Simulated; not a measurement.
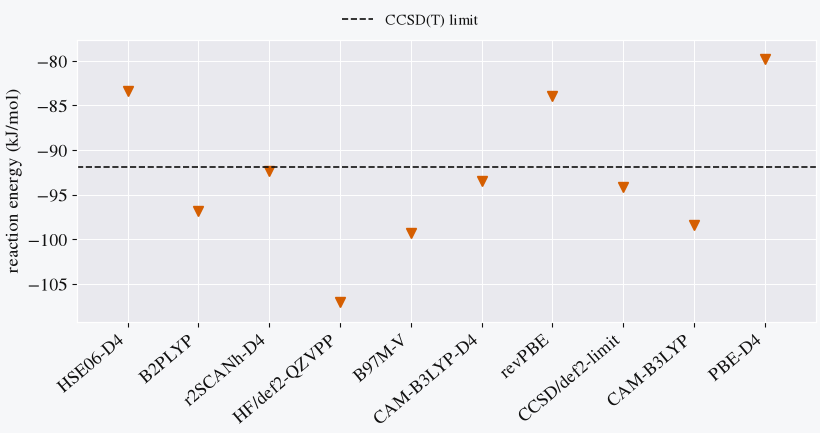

Electronic reaction energy of C₃H₉GaS₂ (C[CH](C)[Ga]([SH])[SH]) + CH₃FO (OCF) → GaH₃S₂O ([OH][Ga]([SH])[SH]) + C₄H₉F (CC(C)CF) (SMILES in brackets) at several levels (functionals in def2-TZVPP unless a basis is named), isolated molecules at PBE0-D4 triple-zeta geometries, minima by their frequencies, no zero-point or thermal terms. The line is frozen-core CCSD(T) at the basis limit (MP2 extrapolated from triple and quadruple zeta, plus CCSD(T) less MP2 in a smaller set). B2PLYP holds a correlation term that converges slowly with the basis, so part of the distance to the limit is basis error. No dispersion term is added to B2PLYP, revPBE and CAM-B3LYP.

What do zero-point energy and temperature add?

Zero-point change −0.6 kJ/mol; at 298.15 K and 1 bar the CCSD(T) limit plus thermal terms gives an enthalpy of reaction of −93.5 and a free energy of −90.6 kJ/mol (harmonic PBE0-D4 modes, ideal gas).

What range do the values span, the line included?

From −107.1 kJ/mol (HF/def2-QZVPP) to −79.8 kJ/mol (PBE-D4).

Caveats: no scalar relativity up to krypton; outer-core shells are correlated without core-valence functions, which makes the correlated values less sure; one conformer of each flexible molecule.
